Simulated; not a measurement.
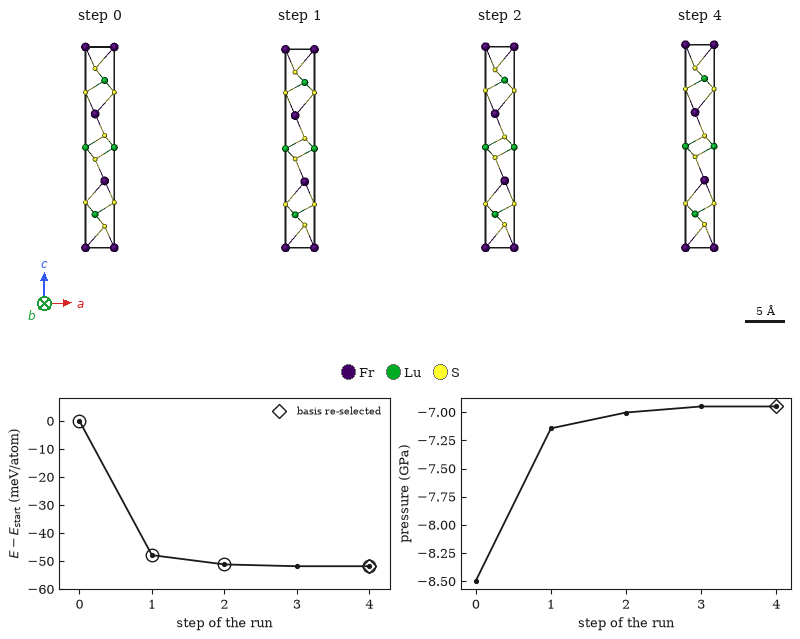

Frames of a relaxation of crystalline FrLuS2 (built on the CsLuS2-type type) (coarse preliminary run), marked on the history of the run. The picture is a ball-and-stick view of the conventional cell (3 times the calculation's cell), seen along the b axis. Lengths and directions refer to the drawn axes.

All numbers below come from an electronic-structure code, DFT PBEsol, scalar-relativistic, plane waves, PAW. (plane-wave cutoff 600 eV; k-point mesh 6 × 6 × 6; occupations gaussian; smearing width 0.05 eV; no spin polarisation; cell relaxed at fixed volume; force threshold 0.04 eV/Å; at most 40 steps)

> What happens along the run?

The largest moves relative to the cell, 0.21 Å, are those of S atoms. Fr and Lu stay in place. The drawn cell changes at constant volume: a = b 4.364 → 4.340 Å (−0.6 %), c 26.413 → 26.715 Å (+1.1 %). Some distances before and after: Fr–S 3.795 → 3.969 Å, Lu–S 2.966 → 2.858 Å. Among the angles between lasting bonds that change: Fr–S–Lu 163.5° → 157.9°, S–Lu–S 94.7° → 98.8°, S–Lu–S 85.3° → 81.2°. The space group stays R-3m (No. 166). After 3 accepted moves (4 points after the start) the energy has fallen by 51.8 meV per atom. Largest force component: 0.99 eV/Å at the start, 0.0019 eV/Å at the end. The pressure goes from −8.50 to −6.95 GPa. The SCF was repeated once at an unchanged geometry on a basis and grid sized afresh for the cell, which shifted the energy by less than 0.05 meV per atom at most. The run took 26 s on 4 threads of Arm Neoverse V1 (shared host), peak memory 0.95 GiB. From step 0 to 1: S atoms move most (0.19 Å), energy −47.9 meV per atom. From step 1 to 2: energy −3.3 meV per atom. From step 2 to 4: energy −0.6 meV per atom.

| step | E − E(0), meV/atom | largest force component, eV/Å | pressure, GPa | note |
| --- | --- | --- | --- | --- |
| 0 | 0.00 | 0.9908 | -8.50 |  |
| 1 | -47.87 | 0.0241 | -7.14 |  |
| 2 | -51.18 | 0.0056 | -7.00 |  |
| 3 | -51.82 | 0.0019 | -6.95 |  |
| 4 | -51.82 | 0.0019 | -6.95 | same geometry, new basis |
